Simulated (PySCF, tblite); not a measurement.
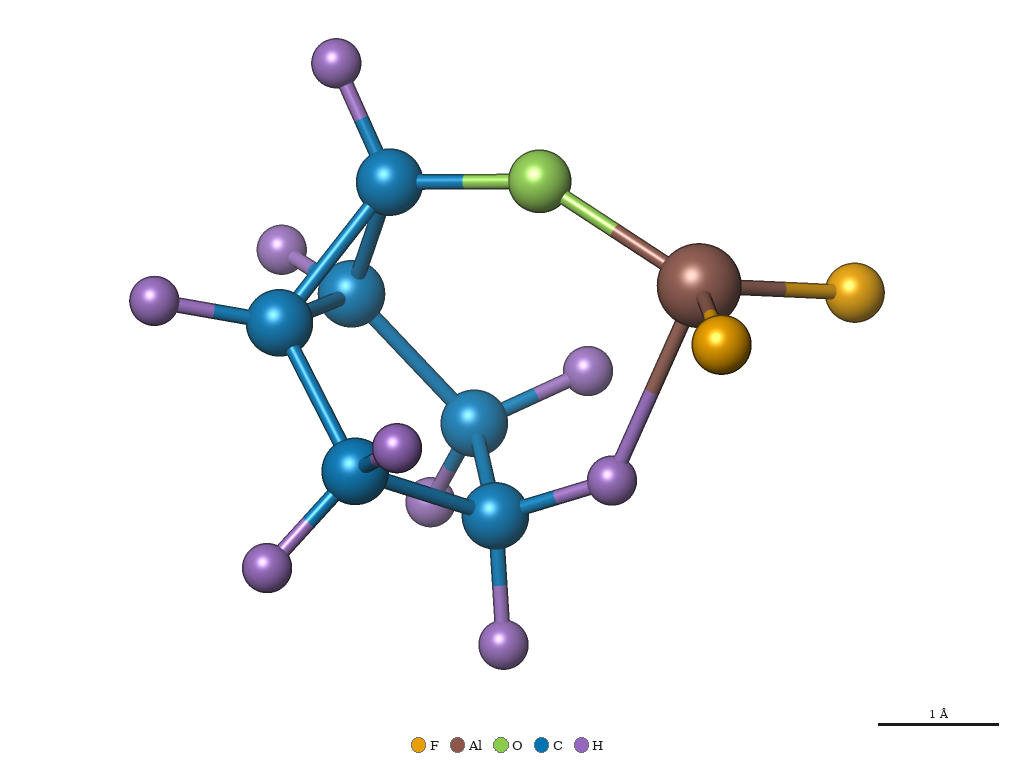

The geometry was computed by an optimisation with GFN2-xTB. A GFN2-xTB frequency run at this geometry shows a minimum.

What does the picture show?

The molecule is C6H9AlF2O. Coordination, clear cases only: 1 O bent; 3 C tetrahedral.

More results for the same structure follow; atom numbers are the same in all pictures, views and colours differ.

Geometry

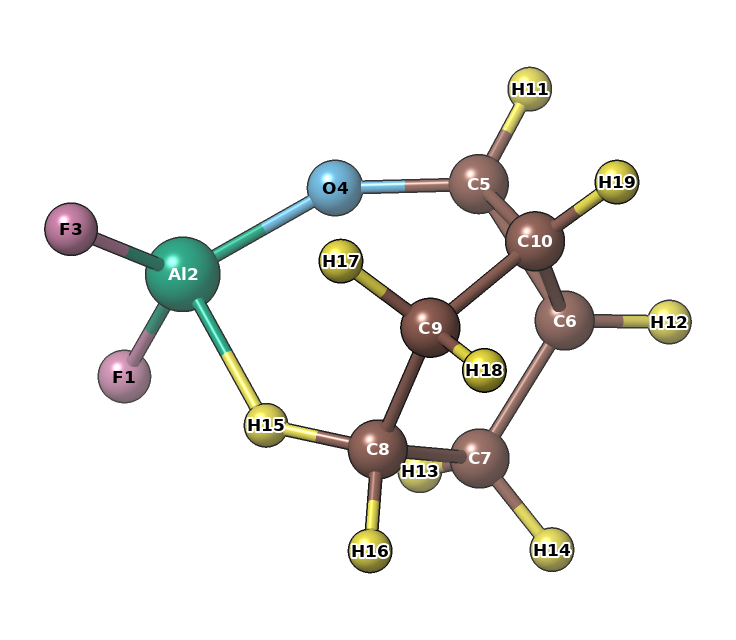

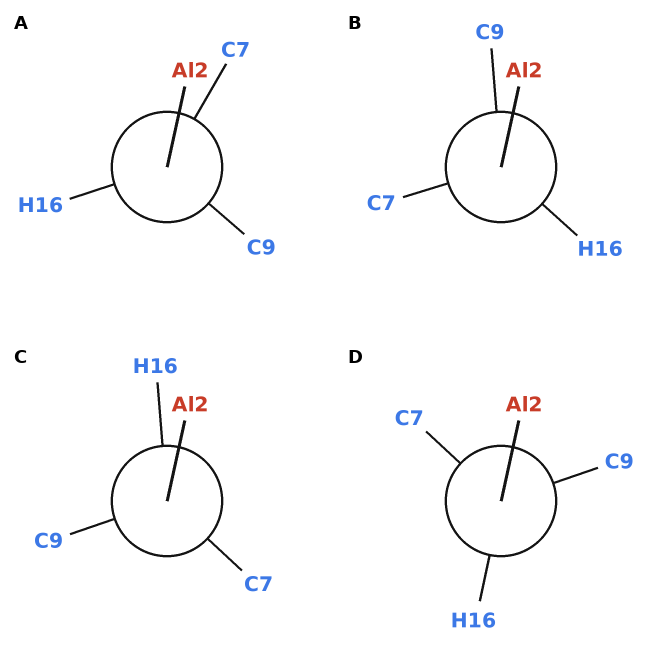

Atoms fade into the background with distance from the viewer. Bonds that would overlap in a projection are set slightly apart. A GFN2-xTB frequency run at this geometry shows a minimum.

> Which Newman projection shows the view along H15–C8, with H15 in front?

D. The torsion angle Al2–H15–C8–C7 is −60°, synclinal (gauche).

Electronic properties

A GFN2-xTB frequency run at this geometry shows a minimum. Properties computed with PBE0/pcSseg-1, gas phase (PySCF 2.14.0).

Predict the main results.

- dipole moment: 3.85 D
- HOMO energy (Kohn–Sham orbital): −7.27 eV
- LUMO energy (Kohn–Sham orbital): −0.51 eV
- HOMO–LUMO gap: 6.76 eV

Ring current

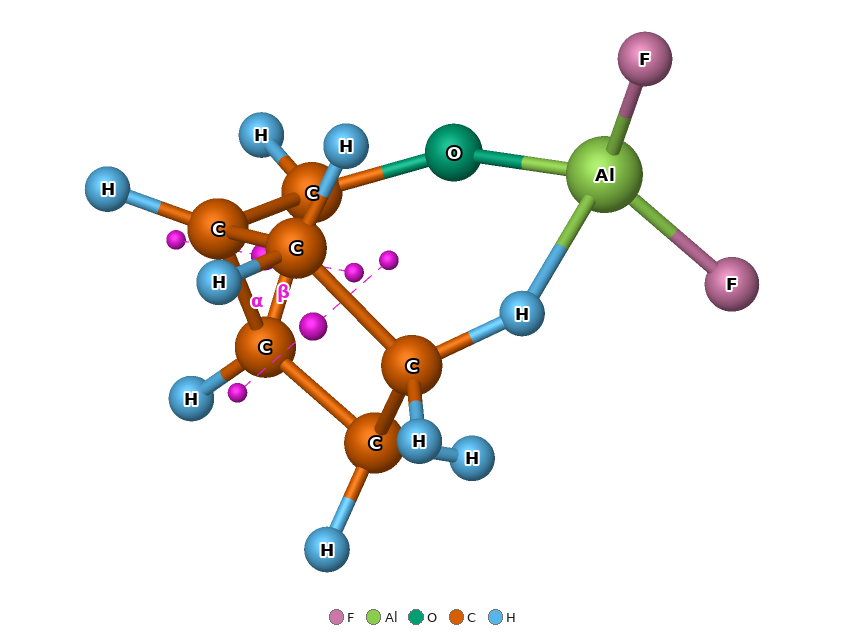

The small points mark where nucleus-independent chemical shifts (NICS) were computed: at the centre of each lettered ring and 1 Å above and below it. A GFN2-xTB frequency run at this geometry shows a minimum. Method: GIAO PBE0/pcSseg-1 NMR shielding, non-relativistic, gas phase (PySCF 2.14.0).

Give NICS(0), NICS(1) and the out-of-plane component NICS(1)zz for each ring (means of the two sides).

```csv
ring,members,NICS(0),NICS(1),NICS(1)zz
α,C3,−40.3,−8.9,−20.5
β,C5,−8.2,−4.8,−10.7
```

Values in ppm.

Charges

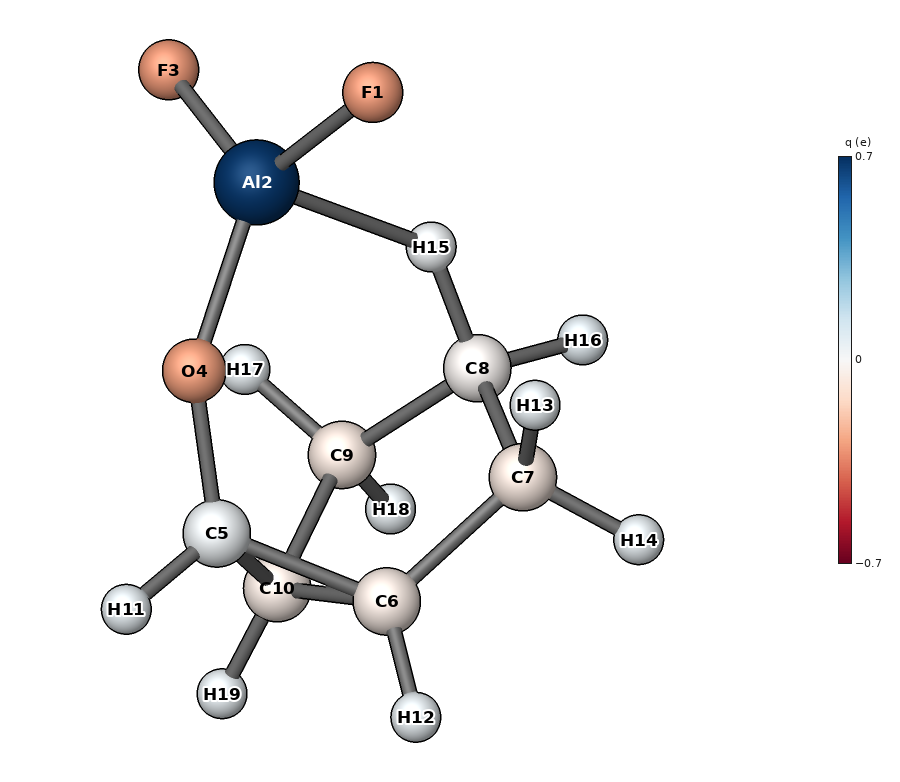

Atoms are coloured by their Hirshfeld charges. A GFN2-xTB frequency run at this geometry shows a minimum. Properties computed with PBE0/pcSseg-1, gas phase (PySCF 2.14.0).

> Which atom carries the highest charge (most positive or least negative)?

Al2 (0.68 e).

> And the lowest?

F1, F3 (−0.30 e).

Give the Hirshfeld charges atom by atom.

| atom | value (e) |
| --- | --- |
| F1 | −0.30 |
| Al2 | 0.68 |
| F3 | −0.30 |
| O4 | −0.29 |
| C5 | 0.03 |
| C6 | −0.05 |
| C7 | −0.06 |
| C8 | −0.02 |
| C9 | −0.06 |
| C10 | −0.05 |
| H11 | 0.05 |
| H12 | 0.05 |
| H13 | 0.05 |
| H14 | 0.05 |
| H15 | 0.02 |
| H16 | 0.06 |
| H17 | 0.05 |
| H18 | 0.05 |
| H19 | 0.05 |

NMR shielding

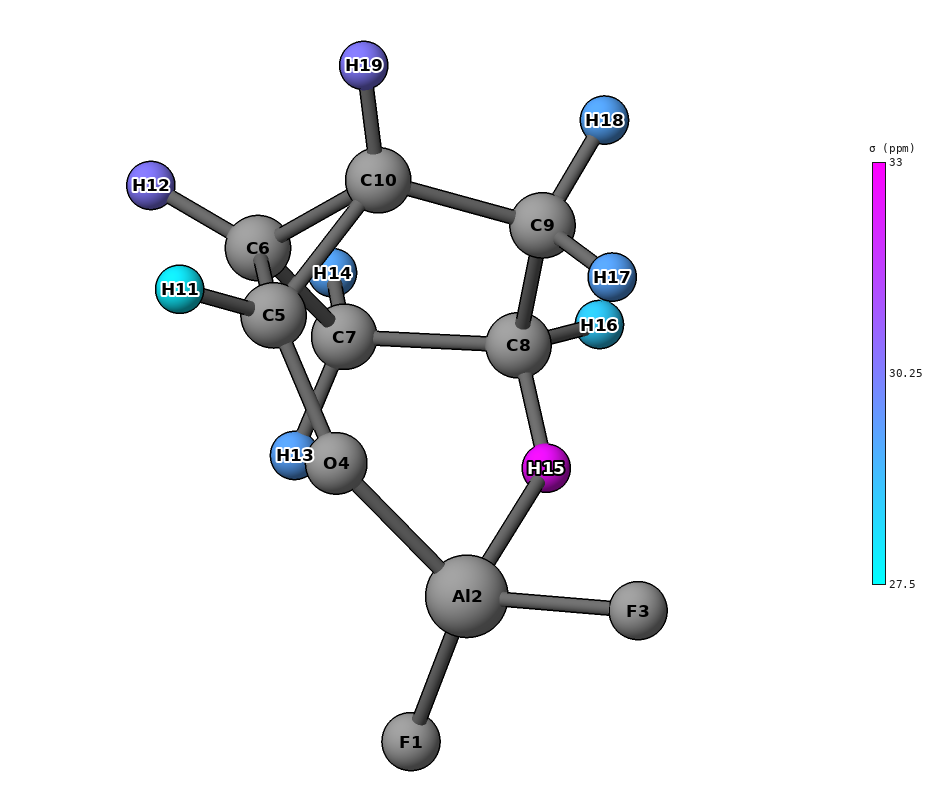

Atoms are coloured by their isotropic NMR shieldings (H only, the others grey). A GFN2-xTB frequency run at this geometry shows a minimum. Properties computed with GIAO PBE0/pcSseg-1 NMR shielding, non-relativistic, gas phase (PySCF 2.14.0).

Give the isotropic NMR shieldings of the H atoms atom by atom.

```csv
atom,σ (ppm)
H11,27.91
H12,30.36
H13,29.44
H14,29.38
H15,32.64
H16,28.56
H17,29.43
H18,29.38
H19,30.35
```

The geometry is semi-empirical. Around Al such bond lengths and angles can be off by a tenth of an ångström or more and by several degrees, and values that hang on the shape move with them.

Wall-clock, with 19 atoms in the input: PBE0/pcSseg-1 NMR shielding in PySCF, 2.9 min, on one thread of Intel Xeon at 2.5 GHz. The hosts were shared with other jobs.
